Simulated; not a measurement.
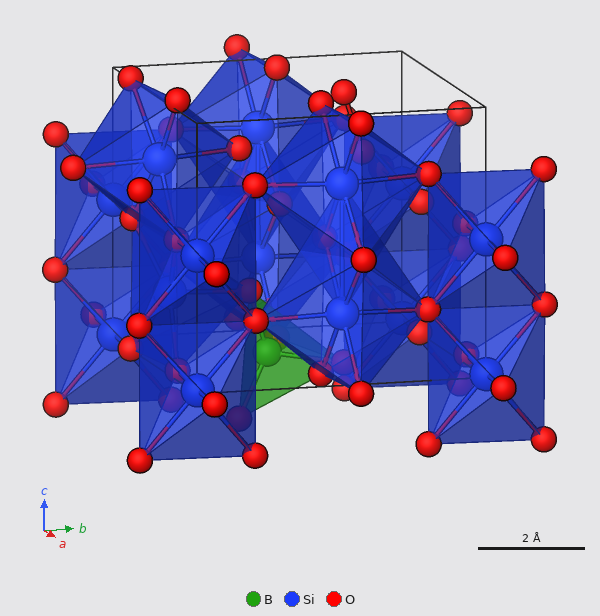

The structure as given in the input (polyhedral view of the cell of the calculation, seen slightly off an axis; polyhedra are completed across the faces of the cell).

Run report: Si₆BO₁₆ (charge +1), nudged elastic band (part 1 of 3)

- system: Si₆BO₁₆ (defect cell, 23 atoms in the cell, total charge +1)
- method: DFT PBEsol, scalar-relativistic, plane waves, PAW, PAW set soft_1, no spin polarisation

The structure derives from an entry of the Crystallography Open Database. The run did not end well. It belongs to a series of runs on one base structure; here: band between the two ends.

### Input
```yaml
crystal:
  lattice:
    - [-4.044, -4.044, 0.0]
    - [4.044, -4.044, 0.0]
    - [0.0, 0.0, 5.238]
  atoms:
    - { symbol: B, position: [0.41626843, 0.41353218, 0.00840913] }
    - { symbol: Si, position: [-0.00013404, 0.50334779, 0.2675568] }
    - { symbol: O, position: [0.18986044, 0.51304917, 0.00832374] }
    - { symbol: O, position: [0.01469245, 0.20021683, 0.26088813] }
    - { symbol: O, position: [0.80647971, 0.48591531, 0.00528858] }
    - { symbol: O, position: [-0.01435899, 0.80458081, 0.26048736] }
    - { symbol: Si, position: [0.00316763, 0.50104913, 0.74775286] }
    - { symbol: O, position: [0.20366804, 0.51841003, 0.50594447] }
    - { symbol: O, position: [0.01416663, 0.19724079, 0.76189394] }
    - { symbol: O, position: [0.80520961, 0.49897547, 0.50850943] }
    - { symbol: O, position: [-0.01112679, 0.80575434, 0.76225774] }
    - { symbol: Si, position: [0.00398373, 0.00165171, 0.01290793] }
    - { symbol: Si, position: [0.49920608, 0.05190214, 0.2678049] }
    - { symbol: O, position: [0.69865748, 0.02057831, 0.02173726] }
    - { symbol: O, position: [0.57182238, 0.63361298, -0.01102273] }
    - { symbol: O, position: [0.30902219, -0.0283275, 0.02580813] }
    - { symbol: O, position: [0.47480789, 0.33520105, 0.25259488] }
    - { symbol: Si, position: [0.00084585, 0.00169543, 0.51099225] }
    - { symbol: Si, position: [0.50263372, 0.0146276, 0.76353039] }
    - { symbol: O, position: [0.69585328, 0.01749471, 0.50599269] }
    - { symbol: O, position: [0.53268655, 0.70768759, 0.7566202] }
    - { symbol: O, position: [0.30928578, -0.02218715, 0.50779455] }
    - { symbol: O, position: [0.46835075, 0.30078227, 0.77975304] }
total_charge: 1
basis:
  ecutwfc: 420.0
kpoints:
  mp_grid: { grid: [2, 2, 2] }
hamiltonian:
  xc: pbesol
  pseudopotentials: { kind: paw, paw: { folder: soft_1 } }
scf:
  occupations: { method: gaussian, width: 0.05 }
  lower_state_search: "off"
neb:
  images: 7
  f_tol: 0.03
  initial_path: idpp
  max_iterations: 20
  final_atoms:
    - { symbol: B, position: [0.5, 0.5, 0.5] }
    - { symbol: Si, position: [0.0, 0.5, 0.25007617] }
    - { symbol: O, position: [0.19672193, 0.5, 0.0] }
    - { symbol: O, position: [0.0, 0.19631122, 0.25134099] }
    - { symbol: O, position: [0.80327807, 0.5, 0.0] }
    - { symbol: O, position: [0.0, 0.80368878, 0.25134099] }
    - { symbol: Si, position: [0.0, 0.5, 0.74992383] }
    - { symbol: O, position: [0.20006801, 0.5, 0.5] }
    - { symbol: O, position: [0.0, 0.19631122, 0.74865901] }
    - { symbol: O, position: [0.79993199, 0.5, 0.5] }
    - { symbol: O, position: [0.0, 0.80368878, 0.74865901] }
    - { symbol: Si, position: [0.0, 0.0, 0.0] }
    - { symbol: Si, position: [0.5, 0.0, 0.24830909] }
    - { symbol: O, position: [0.69529997, 0.0, 0.0] }
    - { symbol: O, position: [0.5, 0.6918334, 0.28454439] }
    - { symbol: O, position: [0.30470003, 0.0, 0.0] }
    - { symbol: O, position: [0.5, 0.3081666, 0.28454439] }
    - { symbol: Si, position: [0.0, 0.0, 0.5] }
    - { symbol: Si, position: [0.5, 0.0, 0.75169091] }
    - { symbol: O, position: [0.69816776, 0.0, 0.5] }
    - { symbol: O, position: [0.5, 0.6918334, 0.71545561] }
    - { symbol: O, position: [0.30183224, 0.0, 0.5] }
    - { symbol: O, position: [0.5, 0.3081666, 0.71545561] }
  order_check: false
```

Hardware: 1 thread of Arm Neoverse V2, 24 GiB of memory available, shared host.

Launched with:
```bash
dft run input.yaml --threads 1 --pin off --max-ram 3072MiB --backend cpu --events-out ev --progress --plain --runs-dir out
```

### What the program printed
```
Warning: neb: disabling space-group detection — the band's intermediate images generally break the endpoint symmetry, so no spatial operation reduces the k-mesh or symmetrises the density, except that a semilocal band can use its path's symmetry ahead of convergence; time reversal is kept, so that k and −k are solved as one point where they differ and the mesh holds both, and exact exchange and, on two spinor components, a DFT+U term hold to it where the run has them: on two components no moment then forms, and a state that bears one, which a typed moment (crystal.atoms[].spin; refused beside efield: under a hybrid functional) reaches, can lie lower, under hf by electronvolts; crystal.symmetry.detect: false (a key that needs symmetry detection or time reversal refuses this as the deck is read) with time_reversal: false beside it drops time reversal too
Warning: [file] the record states the generating functional pbe (its physics header spells it `PBE`), which answers neither for hamiltonian.xc's functional nor for the pbesol family's — results may be inconsistent (PPs are generated against a specific XC)
Warning: [file] the record states the generating functional pbe (its physics header spells it `PBE`), which answers neither for hamiltonian.xc's functional nor for the pbesol family's — results may be inconsistent (PPs are generated against a specific XC)
Warning: [file] the record states the generating functional pbe (its physics header spells it `PBE`), which answers neither for hamiltonian.xc's functional nor for the pbesol family's — results may be inconsistent (PPs are generated against a specific XC)
Engine: dft, aarch64-unknown-linux-gnu
Pseudopotentials: kind: paw
Pseudopotential: B, paw, valence charge 3, recommended cutoff 420 eV (normal), [file]
Pseudopotential: Si, paw, valence charge 4, recommended cutoff 420 eV (normal), [file]
Pseudopotential: O, paw, valence charge 6, recommended cutoff 420 eV (normal), [file]
Functional definition: PBEsol
  exchange = pbesol_x
  correlation = pbesol_c
NEB image 0
Crystal: 23 atoms, lattice volume = 171.324 Å³
Basis set: ecut = 420 eV, 3349 PW (Γ), exchange–correlation on 80×80×72 points (8 copies of the dense FFT grid, shifted against one another)
Bands: 84, of which v1, the nominal top of the filled ones, is band 61 counted from 1 (60 counted from 0)
Symmetry: 1 space group operations
k-points: 8
Non-local potential: B, projectors of the file, l = 0: 2, l = 1: 2, l = 2: 1
Non-local potential: Si, projectors of the file, l = 0: 2, l = 1: 2, l = 2: 1
Non-local potential: O, projectors of the file, l = 0: 2, l = 1: 2, l = 2: 1
PAW form: soft (Blöchl's): semilocal exchange-correlation on the pseudo side does not see the compensation charge
PAW frozen core: B, regenerated for the run's functional, and the local potential with it (the file was generated under x = pbe(κ = 0.804, μ = 0.2195149727645171), c = pbe(β = 0.06672455060314922))
PAW frozen core: Si, regenerated for the run's functional, and the local potential with it (the file was generated under x = pbe(κ = 0.804, μ = 0.2195149727645171), c = pbe(β = 0.06672455060314922))
PAW frozen core: O, regenerated for the run's functional, and the local potential with it (the file was generated under x = pbe(κ = 0.804, μ = 0.2195149727645171), c = pbe(β = 0.06672455060314922))
PAW one-centre angular grid: B, 110 points (default); XC on 64 Gauss nodes
PAW one-centre angular grid: Si, 110 points (default); XC on 64 Gauss nodes
PAW one-centre angular grid: O, 110 points (default); XC on 64 Gauss nodes
Initial density: superposition of atomic densities (chi_scale 0.1, normalization cell, long waves kept (reshape's long-wave potential 0.28 eV rms))
Initial wavefunctions: pseudopotential atomic-orbital guess
Functional: x = pbesol(κ = 0.804, μ = 0.12345679012345678), c = pbesol(β = 0.046)
SCF iter   1: F=—  HF=-12888.260149 eV  |F-HF|=—  |Δ(HF+E_count)|=         —  Δρ=1.97e-1  dr2=7.60e1  ethr=3.10e-3  ⟨swp⟩=6.6  Hψ=3180  notcnv=0  defer=87
preconditioner: auto → Resta (q_TF=auto, 2.578 Å⁻¹)  ε∞=3.6  [insulator: Δε(μ)=0.723 eV  Ē_g=19.527 eV  σ=0.050 eV  W_gap=1.00  n_scr=48 (ndim 8)  ℏωp=31.3 eV  f_vac=0.003  D(μ)=0.00/eV (n_scr^D=0)  ε∞_Penn≈3.6]
SCF iter   2: F=—  HF=-12874.278338 eV  |F-HF|=—  |Δ(HF+E_count)|=    1.40e1  Δρ=9.57e-2  dr2=1.04e1  ethr=3.10e-3  ⟨swp⟩=4.8  Hψ=1462  notcnv=0  defer=149
SCF iter   3: F=—  HF=-12872.260487 eV  |F-HF|=—  |Δ(HF+E_count)|=    2.02e0  Δρ=3.93e-2  dr2=1.56e0  ethr=3.10e-3  ⟨swp⟩=2.4  Hψ=1262  notcnv=0  defer=146
SCF iter   4: F=—  HF=-12871.963027 eV  |F-HF|=—  |Δ(HF+E_count)|=   2.97e-1  Δρ=1.43e-2  dr2=2.11e-1  ethr=1.28e-3  ⟨swp⟩=3.0  Hψ=1077  notcnv=0  defer=146
SCF iter   5: F=—  HF=-12871.939613 eV  |F-HF|=—  |Δ(HF+E_count)|=   2.34e-2  Δρ=6.48e-3  dr2=7.64e-2  ethr=1.73e-4  ⟨swp⟩=3.5  Hψ=889  notcnv=0  defer=133
SCF iter   6: F=—  HF=-12871.936403 eV  |F-HF|=—  |Δ(HF+E_count)|=   3.21e-3  Δρ=2.04e-3  dr2=3.73e-3  ethr=6.26e-5  ⟨swp⟩=2.6  Hψ=822  notcnv=0  defer=133
SCF iter   7: F=—  HF=-12871.937221 eV  |F-HF|=—  |Δ(HF+E_count)|=   8.18e-4  Δρ=1.04e-3  dr2=1.03e-3  ethr=3.05e-6  ⟨swp⟩=2.4  Hψ=948  notcnv=0  defer=131
SCF iter   8: F=—  HF=-12871.937338 eV  |F-HF|=—  |Δ(HF+E_count)|=   1.16e-4  Δρ=2.40e-4  dr2=9.41e-5  ethr=8.44e-7  ⟨swp⟩=2.0  Hψ=654  notcnv=0  defer=131
SCF iter   9: F=—  HF=-12871.937628 eV  |F-HF|=—  |Δ(HF+E_count)|=   2.90e-4  Δρ=7.04e-5  dr2=8.03e-6  ethr=7.71e-8  ⟨swp⟩=2.0  Hψ=1017  notcnv=0  defer=131
SCF iter  10: F=—  HF=-12871.937638 eV  |F-HF|=—  |Δ(HF+E_count)|=   9.51e-6  Δρ=2.02e-5  dr2=6.50e-7  ethr=6.58e-9  ⟨swp⟩=2.0  Hψ=929  notcnv=0  defer=131
SCF iter  11: F=-12871.937638 eV  HF=-12871.937638 eV  |F-HF|=2.30e-9  |Δ(HF+E_count)|=   6.07e-7  Δρ=6.51e-6  dr2=6.21e-8  ethr=8.20e-11  ⟨swp⟩=5.0  Hψ=2511  notcnv=0
SCF 1 converged in 11 iterations: F = -12871.937638 eV  dr2 = 6.21e-8
  greatest PAW one-centre occupation: 0.878 electrons in one spin orbital (limit 2), on the O atom at site 20 (counted from 0), in its partial waves of l = 0
NSCF: frozen V_eff on 8 k-points
NEB image 8
Initial density: superposition of atomic densities (chi_scale 0.1, normalization cell, long waves kept (reshape's long-wave potential 0.22 eV rms))
SCF iter   1: F=—  HF=-12877.341358 eV  |F-HF|=—  |Δ(HF+E_count)|=         —  Δρ=1.60e-1  dr2=3.90e1  ethr=3.10e-3  ⟨swp⟩=7.2  Hψ=3330  notcnv=0  defer=48
preconditioner: auto → Kerker (q_TF=auto, 2.578 Å⁻¹)  [metal: Δε(μ)=0.036 eV  Ē_g=18.867 eV  σ=0.050 eV  W_gap=0.39  n_scr=48 (ndim 8)  ℏωp=31.3 eV  f_vac=0.000  D(μ)=12.45/eV (n_scr^D=138)]
SCF iter   2: F=—  HF=-12869.904062 eV  |F-HF|=—  |Δ(HF+E_count)|=    7.44e0  Δρ=6.34e-2  dr2=7.33e0  ethr=3.10e-3  ⟨swp⟩=3.0  Hψ=1355  notcnv=0  defer=117
SCF iter   3: F=—  HF=-12868.428527 eV  |F-HF|=—  |Δ(HF+E_count)|=    1.48e0  Δρ=1.98e-2  dr2=6.22e-1  ethr=3.10e-3  ⟨swp⟩=2.8  Hψ=1141  notcnv=0  defer=124
SCF iter   4: F=—  HF=-12868.348056 eV  |F-HF|=—  |Δ(HF+E_count)|=   8.05e-2  Δρ=1.05e-2  dr2=1.17e-1  ethr=5.10e-4  ⟨swp⟩=3.2  Hψ=919  notcnv=0  defer=124
SCF iter   5: F=—  HF=-12868.337242 eV  |F-HF|=—  |Δ(HF+E_count)|=   1.08e-2  Δρ=2.72e-3  dr2=3.68e-2  ethr=9.59e-5  ⟨swp⟩=2.0  Hψ=626  notcnv=0  defer=119
SCF iter   6: F=—  HF=-12868.334020 eV  |F-HF|=—  |Δ(HF+E_count)|=   3.22e-3  Δρ=1.61e-3  dr2=5.27e-3  ethr=3.02e-5  ⟨swp⟩=1.8  Hψ=631  notcnv=0  defer=119
SCF iter   7: F=—  HF=-12868.333244 eV  |F-HF|=—  |Δ(HF+E_count)|=   7.75e-4  Δρ=5.27e-4  dr2=4.73e-4  ethr=4.32e-6  ⟨swp⟩=2.5  Hψ=1059  notcnv=0  defer=118
SCF iter   8: F=—  HF=-12868.333242 eV  |F-HF|=—  |Δ(HF+E_count)|=   2.43e-6  Δρ=1.82e-4  dr2=8.17e-5  ethr=3.88e-7  ⟨swp⟩=2.6  Hψ=992  notcnv=0  defer=118
SCF iter   9: F=—  HF=-12868.332893 eV  |F-HF|=—  |Δ(HF+E_count)|=   3.49e-4  Δρ=9.56e-5  dr2=1.20e-5  ethr=6.70e-8  ⟨swp⟩=2.2  Hψ=947  notcnv=0  defer=118
SCF iter  10: F=—  HF=-12868.332893 eV  |F-HF|=—  |Δ(HF+E_count)|=   4.76e-7  Δρ=2.28e-5  dr2=6.98e-7  ethr=9.82e-9  ⟨swp⟩=1.5  Hψ=580  notcnv=0  defer=118
[...]
  greatest PAW one-centre occupation: 0.874 electrons in one spin orbital (limit 2), on the O atom at site 22 (counted from 0), in its partial waves of l = 0
NSCF: frozen V_eff on 8 k-points
NEB end point (image 0): max|allowed force component| = 1.309e-2 eV/Å (the criterion of neb.relax_end_points is 1.000e-2)
NEB end point (image 8): max|allowed force component| = 2.869e-2 eV/Å (the criterion of neb.relax_end_points is 1.000e-2)
NEB image 1
Initial density: superposition of atomic densities (chi_scale 0.1, normalization cell, long waves kept (reshape's long-wave potential 0.26 eV rms))
preconditioner: auto → Resta (q_TF=auto, 2.578 Å⁻¹)  ε∞=3.7  [insulator: Δε(μ)=0.445 eV  Ē_g=19.096 eV  σ=0.050 eV  W_gap=1.00  n_scr=48 (ndim 8)  ℏωp=31.3 eV  f_vac=0.001  D(μ)=0.00/eV (n_scr^D=0)  ε∞_Penn≈3.7]
  greatest PAW one-centre occupation: 0.888 electrons in one spin orbital (limit 2), on the O atom at site 20 (counted from 0), in its partial waves of l = 0
NEB image 2
Initial density: superposition of atomic densities (chi_scale 0.1, normalization cell, long waves kept (reshape's long-wave potential 0.24 eV rms))
preconditioner: auto → Resta (q_TF=auto, 2.578 Å⁻¹)  ε∞=3.8  [insulator: Δε(μ)=0.568 eV  Ē_g=18.863 eV  σ=0.050 eV  W_gap=1.00  n_scr=48 (ndim 8)  ℏωp=31.3 eV  f_vac=0.000  D(μ)=0.00/eV (n_scr^D=0)  ε∞_Penn≈3.8]
  greatest PAW one-centre occupation: 0.892 electrons in one spin orbital (limit 2), on the O atom at site 20 (counted from 0), in its partial waves of l = 0
NEB image 3
Initial density: superposition of atomic densities (chi_scale 0.1, normalization cell, long waves kept (reshape's long-wave potential 0.23 eV rms))
preconditioner: auto → Resta (q_TF=auto, 2.578 Å⁻¹)  ε∞=3.8  [insulator: Δε(μ)=0.277 eV  Ē_g=18.770 eV  σ=0.050 eV  W_gap=1.00  n_scr=48 (ndim 8)  ℏωp=31.3 eV  f_vac=0.000  D(μ)=0.00/eV (n_scr^D=0)  ε∞_Penn≈3.8]
NEB image 4
preconditioner: auto → Kerker (q_TF=auto, 2.578 Å⁻¹)  [metal: Δε(μ)=0.011 eV  Ē_g=18.749 eV  σ=0.050 eV  W_gap=0.13  n_scr=48 (ndim 8)  ℏωp=31.3 eV  f_vac=0.000  D(μ)=11.12/eV (n_scr^D=104)]
  greatest PAW one-centre occupation: 0.890 electrons in one spin orbital (limit 2), on the O atom at site 20 (counted from 0), in its partial waves of l = 0
NEB image 5
preconditioner: auto → Kerker (q_TF=auto, 2.578 Å⁻¹)  [metal: Δε(μ)=0.046 eV  Ē_g=18.740 eV  σ=0.050 eV  W_gap=0.48  n_scr=48 (ndim 8)  ℏωp=31.3 eV  f_vac=0.000  D(μ)=7.17/eV (n_scr^D=72)]
  greatest PAW one-centre occupation: 0.887 electrons in one spin orbital (limit 2), on the O atom at site 20 (counted from 0), in its partial waves of l = 0
NEB image 6
preconditioner: auto → Kerker (q_TF=auto, 2.578 Å⁻¹)  [metal: Δε(μ)=0.067 eV  Ē_g=18.794 eV  σ=0.050 eV  W_gap=0.49  n_scr=48 (ndim 8)  ℏωp=31.3 eV  f_vac=0.000  D(μ)=7.59/eV (n_scr^D=72)]
  greatest PAW one-centre occupation: 0.884 electrons in one spin orbital (limit 2), on the O atom at site 20 (counted from 0), in its partial waves of l = 0
NEB image 7
preconditioner: auto → Kerker (q_TF=auto, 2.578 Å⁻¹)  [metal: Δε(μ)=0.018 eV  Ē_g=18.830 eV  σ=0.050 eV  W_gap=0.20  n_scr=48 (ndim 8)  ℏωp=31.3 eV  f_vac=0.000  D(μ)=7.21/eV (n_scr^D=72)]
  greatest PAW one-centre occupation: 0.879 electrons in one spin orbital (limit 2), on the O atom at site 20 (counted from 0), in its partial waves of l = 0
NEB iter   1: max|band force component| = 4.251e0 eV/Å  barrier→ = 7.2742 eV  barrier← = 3.6695 eV  Δτ_max = 0.1075 Å  (112 SCF iters)
NEB image 1
Initial density: handed on by an earlier stage of this run
Initial wavefunctions: those handed on with the density
preconditioner: auto → LDOS  [metal: Δε(μ)=0.039 eV  Ē_g=18.322 eV  σ=0.050 eV  W_gap=0.41  n_scr=48 (ndim 8)  ℏωp=31.3 eV  f_vac=0.012  D(μ)=8.44/eV (n_scr^D=80)  β→1.0]
  greatest PAW one-centre occupation: 0.886 electrons in one spin orbital (limit 2), on the O atom at site 20 (counted from 0), in its partial waves of l = 0
NEB image 2
preconditioner: auto → Kerker (q_TF=auto, 2.578 Å⁻¹)  [metal: Δε(μ)=0.028 eV  Ē_g=18.035 eV  σ=0.050 eV  W_gap=0.31  n_scr=48 (ndim 8)  ℏωp=31.3 eV  f_vac=0.005  D(μ)=14.06/eV (n_scr^D=162)]
  greatest PAW one-centre occupation: 0.891 electrons in one spin orbital (limit 2), on the O atom at site 20 (counted from 0), in its partial waves of l = 0
NEB image 3
preconditioner: auto → Kerker (q_TF=auto, 2.578 Å⁻¹)  [metal: Δε(μ)=0.005 eV  Ē_g=17.958 eV  σ=0.050 eV  W_gap=0.06  n_scr=48 (ndim 8)  ℏωp=31.3 eV  f_vac=0.000  D(μ)=16.68/eV (n_scr^D=210)]
```
